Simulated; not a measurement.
# Nudged elastic band of CH10AsNSi (part 2 of 2)

The same run, continued: CH10AsNSi; RHF/def2-SVP. It belongs to a series of runs on one base structure; here: band between the two ends.

Geometry of the input (Å):
```
Si -0.0696  -1.1310  -1.2360
C  0.6675  -1.9539  0.2858
H  0.3964  -1.8779  -2.4394
H  -1.5517  -1.2049  -1.2281
N  0.3521  0.5520  -1.2440
H  -1.7079  1.5956  1.3826
As -0.8364  2.8203  1.2679
H  1.7591  -1.8878  0.2774
H  0.4019  -3.0132  0.3212
H  0.3077  -1.4776  1.2005
H  -0.1457  1.1869  -1.8392
H  1.3143  0.8277  -1.1792
H  0.3916  2.1581  1.8401
H  -1.2791  3.4059  2.5906
```

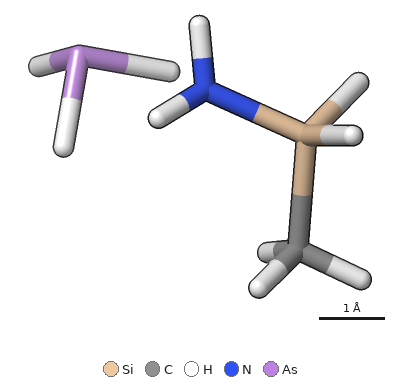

Fig. 1: The structure as given in the input (stick view, seen at a tilt).

## Log, continued
```
NEB iter  44: max|band force component| = 5.286e-2 eV/Å  barrier→ = 3.6172 eV  barrier← = 3.8286 eV  CI = image 4  Δτ_max = 0.0250 Å  (177 SCF iters)
the calculation of the forces begins
reference -71317.13275368 eV, -2620.8562882089 hartree; 35, 35 occupied and 93, 93 virtual orbitals, 1380 factors
1387 factors; integrals over basis functions are off by at most 1.1e-3 eV
mean field evaluation 2304: about -71313.3068 eV, gradient 1.5e-5 eV
mean field -71313.30676159 eV, -2620.7156855929 hartree, gradient 1.5e-5 eV, S^2 0.000000; 1 other end points of the search recorded, 0 dependent functions left out
the calculation of the forces begins
reference -71313.30676159 eV, -2620.7156855929 hartree; 35, 35 occupied and 93, 93 virtual orbitals, 1387 factors
NEB iter  45: max|band force component| = 4.441e-2 eV/Å  barrier→ = 3.6162 eV  barrier← = 3.8275 eV  CI = image 4  Δτ_max = 0.0000 Å  (434 SCF iters)
```

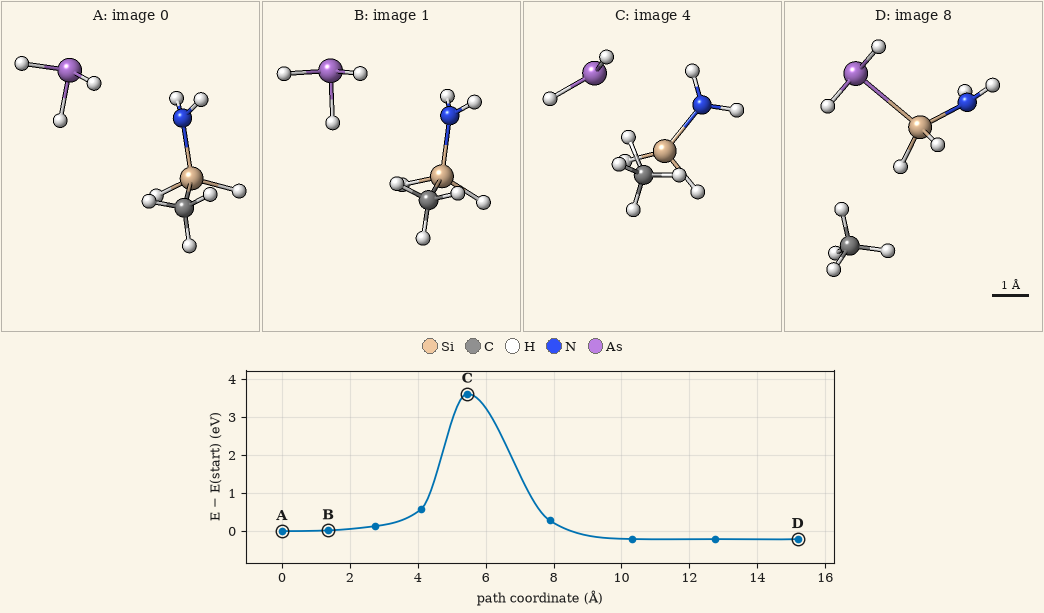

Fig. 2: Images of the last band (counted from 0; ball-and-stick, seen at a tilt) above the energy along the path; the line is a cubic interpolation that uses the forces. The highest image is number 4, 3.616 eV above the start and 3.827 eV above the end (the climbing image); the end lies 0.211 eV below the start. The path is 15.19 Å long. The band converged in 45 iterations.

```
Total energy: -71313.30676159 eV, -2620.7156855929 hartree
Atom 0 at    -0.235289    -0.477184    -0.993794 Å, force    -0.016788    -0.030222    -0.002593 eV/Å
Atom 1 at     0.499438    -1.165611     0.906644 Å, force     0.037266    -0.044336     0.023487 eV/Å
Atom 2 at     0.381705    -1.678192    -1.619900 Å, force    -0.009789     0.005806     0.005235 eV/Å
Atom 3 at    -1.681788    -0.685219    -0.967288 Å, force     0.001582     0.006325     0.005995 eV/Å
Atom 4 at     0.575322     0.777336    -1.775004 Å, force     0.034825     0.037938    -0.038526 eV/Å
Atom 5 at    -0.136150    -0.062455     0.720279 Å, force    -0.005010     0.031833    -0.003327 eV/Å
Atom 6 at    -1.165936     1.811148     0.820780 Å, force     0.008842    -0.000202     0.004364 eV/Å
Atom 7 at     1.541620    -1.232231     0.599414 Å, force    -0.004990     0.012548    -0.009273 eV/Å
Atom 8 at    -0.006729    -2.127516     0.831486 Å, force    -0.000310     0.006132     0.001501 eV/Å
Atom 9 at     0.471821    -0.847964     1.949794 Å, force    -0.008188     0.001457    -0.003638 eV/Å
Atom 10 at     0.386465     1.751644    -1.656456 Å, force    -0.014902     0.000289     0.012427 eV/Å
Atom 11 at     1.277602     0.577896    -2.460464 Å, force    -0.004228    -0.020587     0.004106 eV/Å
Atom 12 at     0.010362     2.216872     1.690773 Å, force    -0.005009    -0.009977     0.008827 eV/Å
Atom 13 at    -1.918345     1.141675     1.953836 Å, force    -0.013301     0.002996    -0.008585 eV/Å
Dipole moment:     0.642158    -0.794755    -0.355567 e Å
this run last wrote the band of iteration 45 to [file]
```

## The last band as extended XYZ (Å, eV, eV/Å)
```
14
Properties=species:S:1:pos:R:3:forces:R:3 image=0 energy=-71316.92292
Si   -0.0696   -1.1310   -1.2360    0.0006   0.0035  -0.0003
C     0.6675   -1.9539    0.2858    0.0056   0.0112  -0.0020
H     0.3964   -1.8779   -2.4394   -0.0051   0.0079   0.0108
H    -1.5517   -1.2049   -1.2281    0.0126   0.0014   0.0007
N     0.3521    0.5520   -1.2440    0.0153   0.0004  -0.0038
H    -1.7079    1.5956    1.3826   -0.0015  -0.0015   0.0005
As   -0.8364    2.8203    1.2679    0.0018   0.0016  -0.0042
H     1.7591   -1.8878    0.2774   -0.0108  -0.0003  -0.0022
H     0.4019   -3.0132    0.3212   -0.0011   0.0005   0.0014
H     0.3077   -1.4776    1.2005    0.0013  -0.0071  -0.0091
H    -0.1457    1.1869   -1.8392   -0.0024  -0.0102   0.0021
H     1.3143    0.8277   -1.1792   -0.0157  -0.0077   0.0029
H     0.3916    2.1581    1.8401    0.0038  -0.0032  -0.0008
H    -1.2791    3.4059    2.5906   -0.0045   0.0035   0.0039
14
Properties=species:S:1:pos:R:3:forces:R:3 image=1 energy=-71316.90361
Si   -0.1097   -1.0190   -1.1907    0.0025   0.0142   0.0008
C     0.6314   -1.6987    0.3984   -0.0008  -0.0023  -0.0088
H     0.1969   -1.9759   -2.2910    0.0031   0.0009  -0.0043
H    -1.5869   -0.9206   -1.1002   -0.0018  -0.0063  -0.0014
N     0.4806    0.5887   -1.4686    0.0073  -0.0188   0.0066
H    -1.4605    1.1279    1.2545   -0.0070   0.0028   0.0149
As   -0.9805    2.5527    1.3481    0.0029   0.0105  -0.0019
H     1.7212   -1.7543    0.3312    0.0029  -0.0052  -0.0067
H     0.2607   -2.7069    0.5986    0.0051  -0.0064  -0.0039
H     0.3791   -1.0647    1.2504    0.0023  -0.0062  -0.0015
H    -0.0091    1.1955   -2.0984   -0.0083  -0.0070  -0.0029
H     1.4677    0.7547   -1.5290   -0.0060   0.0150   0.0185
H     0.4368    2.1910    1.7144    0.0023  -0.0132  -0.0027
H    -1.4275    2.7297    2.7824   -0.0044   0.0223  -0.0066
14
Properties=species:S:1:pos:R:3:forces:R:3 image=2 energy=-71316.79439
Si   -0.0801   -0.9510   -1.1474    0.0131  -0.0020  -0.0155
C     0.6217   -1.5907    0.4794    0.0080  -0.0208  -0.0114
H     0.1351   -2.0091   -2.1697    0.0017  -0.0179  -0.0252
H    -1.5395   -0.7202   -1.0066    0.0057  -0.0152  -0.0101
N     0.6213    0.5511   -1.6489    0.0014  -0.0226  -0.0119
H    -1.0009    1.0086    0.9507   -0.0565   0.0309   0.0161
As   -1.1371    2.4270    1.4239   -0.0052   0.0397   0.0293
H     1.6990   -1.7559    0.4002    0.0181  -0.0198  -0.0138
H     0.1558   -2.5434    0.7454    0.0134  -0.0187  -0.0069
H     0.4541   -0.8917    1.3006    0.0055  -0.0027  -0.0270
H     0.0509    1.3497   -1.8442   -0.0291  -0.0313  -0.0216
H     1.4720    0.5821   -2.1758    0.0256   0.0114   0.0431
H     0.2787    2.5099    1.9377    0.0076   0.0137   0.0236
H    -1.7308    2.0339    2.7548   -0.0092   0.0553   0.0312
14
Properties=species:S:1:pos:R:3:forces:R:3 image=3 energy=-71316.35239
Si   -0.0884   -0.7757   -1.0161    0.1166  -0.1842  -0.0250
C     0.5733   -1.3952    0.6571    0.0596  -0.1239  -0.1253
H     0.2746   -1.8668   -1.9438   -0.0100  -0.1156  -0.1777
H    -1.5712   -0.6646   -0.9519    0.0903  -0.0226  -0.0102
N     0.6284    0.6458   -1.6941    0.0247  -0.0805   0.0571
H    -0.5181    0.7025    0.8052   -0.2336   0.4556   0.0456
As   -1.1525    2.0241    1.0946   -0.0290   0.1133   0.1323
H     1.6517   -1.5335    0.5597    0.0801  -0.1446   0.0035
H     0.1131   -2.3736    0.8181    0.1016  -0.1397   0.0054
H     0.4083   -0.8174    1.5671   -0.0474   0.0366  -0.2190
H     0.3148    1.5881   -1.5751   -0.0417  -0.0973   0.0357
H     1.2430    0.5605   -2.4787    0.0058  -0.0028   0.0023
H     0.0427    2.4607    1.9029   -0.0529   0.1508   0.1490
H    -1.9197    1.4453    2.2551   -0.0641   0.1549   0.1263
14
Properties=species:S:1:pos:R:3:forces:R:3 image=4 energy=-71313.30676
Si   -0.2353   -0.4772   -0.9938   -0.0168  -0.0302  -0.0026
C     0.4994   -1.1656    0.9066    0.0373  -0.0443   0.0235
H     0.3817   -1.6782   -1.6199   -0.0098   0.0058   0.0052
H    -1.6818   -0.6852   -0.9673    0.0016   0.0063   0.0060
N     0.5753    0.7773   -1.7750    0.0348   0.0379  -0.0385
H    -0.1361   -0.0625    0.7203   -0.0050   0.0318  -0.0033
As   -1.1659    1.8111    0.8208    0.0088  -0.0002   0.0044
H     1.5416   -1.2322    0.5994   -0.0050   0.0125  -0.0093
H    -0.0067   -2.1275    0.8315   -0.0003   0.0061   0.0015
H     0.4718   -0.8480    1.9498   -0.0082   0.0015  -0.0036
H     0.3865    1.7516   -1.6565   -0.0149   0.0003   0.0124
H     1.2776    0.5779   -2.4605   -0.0042  -0.0206   0.0041
H     0.0104    2.2169    1.6908   -0.0050  -0.0100   0.0088
H    -1.9183    1.1417    1.9538   -0.0133   0.0030  -0.0086
14
Properties=species:S:1:pos:R:3:forces:R:3 image=5 energy=-71316.64264
Si   -0.6210    0.2109   -1.1811   -0.1272   0.1892  -0.0346
C     0.6388   -1.4930    1.4632    0.0577  -0.0719   0.1578
H    -0.0393   -1.1364   -1.0111   -0.1143   0.1519   0.1875
H    -1.9453   -0.0506   -1.7931   -0.0699   0.1473  -0.2284
N     0.5687    1.0833   -2.0527   -0.0248   0.0727  -0.0733
H     0.1470   -0.5445    1.2961    0.0854  -0.1240   0.1618
As   -1.2071    1.8012    0.5497    0.0046  -0.0386  -0.1007
H     1.5712   -1.5125    0.8997    0.0342  -0.0480   0.0934
H    -0.0103   -2.2961    1.1160    0.0431  -0.0451   0.1049
H     0.8297   -1.5882    2.5267    0.1362  -0.1894   0.1737
H     0.6038    2.0804   -2.0796    0.0358   0.0916  -0.1510
H     1.2763    0.6459   -2.6069   -0.0227   0.0239  -0.0592
H     0.0947    1.8709    1.3128   -0.0144  -0.0863  -0.1181
H    -1.9069    0.9290    1.5604   -0.0236  -0.0734  -0.1138
14
Properties=species:S:1:pos:R:3:forces:R:3 image=6 energy=-71317.13086
Si   -0.4937    0.6986   -1.3137    0.0103  -0.0063   0.0027
C     0.4799   -2.1778    1.8754    0.0006  -0.0062   0.0067
H     0.2244   -0.5312   -0.9162    0.0019   0.0100   0.0001
H    -1.8356    0.2870   -1.8057   -0.0062   0.0134  -0.0103
N     0.5008    1.5283   -2.4496   -0.0120   0.0163   0.0232
H     0.0902   -1.1661    1.9802    0.0069  -0.0098   0.0130
As   -0.9039    2.2077    0.4842   -0.0019  -0.0004  -0.0044
H     1.4397   -2.1436    1.3607    0.0002  -0.0051   0.0081
H    -0.2209   -2.7774    1.2949    0.0028  -0.0066   0.0074
H     0.6102   -2.6217    2.8618    0.0010  -0.0112   0.0071
H     0.2851    2.4533   -2.7648    0.0029   0.0069  -0.0278
H     1.0607    1.0309   -3.1137   -0.0009  -0.0011  -0.0196
H     0.4235    1.9946    1.1693    0.0001  -0.0056  -0.0003
H    -1.6603    1.2176    1.3371   -0.0056   0.0057  -0.0060
14
Properties=species:S:1:pos:R:3:forces:R:3 image=7 energy=-71317.13275
Si   -0.2713    0.8406   -1.2611    0.0034   0.0016  -0.0012
C     0.2703   -2.5947    1.9450   -0.0018   0.0029  -0.0005
H     0.8547   -0.0083   -0.8145    0.0000   0.0009   0.0004
H    -1.4848    0.0148   -1.4622    0.0004  -0.0003  -0.0011
N     0.2004    1.5760   -2.7452   -0.0120   0.0018  -0.0035
H     0.0595   -1.5476    2.1612    0.0016  -0.0037   0.0016
As   -0.8678    2.4309    0.4288    0.0000  -0.0022   0.0014
H     1.3481   -2.7410    1.8780    0.0009  -0.0014   0.0005
H    -0.1928   -2.8708    0.9980   -0.0002  -0.0009   0.0015
H    -0.1328   -3.2183    2.7424   -0.0007  -0.0029   0.0017
H    -0.4258    2.1424   -3.2829    0.0031   0.0000  -0.0045
H     1.1566    1.8041   -2.9321    0.0036   0.0003   0.0057
H     0.5512    2.7672    0.8239    0.0003   0.0026  -0.0010
H    -1.0655    1.4049    1.5205    0.0015   0.0014  -0.0007
14
Properties=species:S:1:pos:R:3:forces:R:3 image=8 energy=-71317.13423
Si   -0.2772    0.9183   -1.2632    0.0037  -0.0016   0.0067
C     0.3530   -2.7672    1.9825   -0.0086  -0.0072   0.0029
H     0.9593    0.1927   -0.8981    0.0043   0.0001  -0.0017
H    -1.4118   -0.0278   -1.3670   -0.0065  -0.0023  -0.0023
N    -0.0026    1.6747   -2.7858    0.0061   0.0020  -0.0152
H     0.5926   -1.7831    2.3852   -0.0046  -0.0060  -0.0001
As   -0.8897    2.4622    0.4629   -0.0123   0.0065  -0.0046
H     0.5359   -3.5256    2.7441   -0.0030   0.0139  -0.0147
H     0.9800   -2.9655    1.1134   -0.0052  -0.0024   0.0060
H    -0.6964   -2.7945    1.6875    0.0209   0.0013   0.0064
H    -0.7333    2.1328   -3.2944    0.0086  -0.0020   0.0070
H     0.8986    2.0366   -3.0288   -0.0125   0.0004  -0.0017
H     0.5073    2.9953    0.6788    0.0086   0.0023   0.0033
H    -0.8155    1.4512    1.5830    0.0004  -0.0051   0.0079
```

## Summary

```csv
quantity,value
outcome,converged
"highest image above the start",3.616 eV
"highest image above the end",3.828 eV
wall time,10 min (CPU time 19 min)
peak memory,0.34 GiB
```

## Remarks

Whether the highest image is a saddle point, and of what order, was not checked.

Hardware used: 2 threads of Arm Neoverse V2. The host was shared, and the program was a development build.
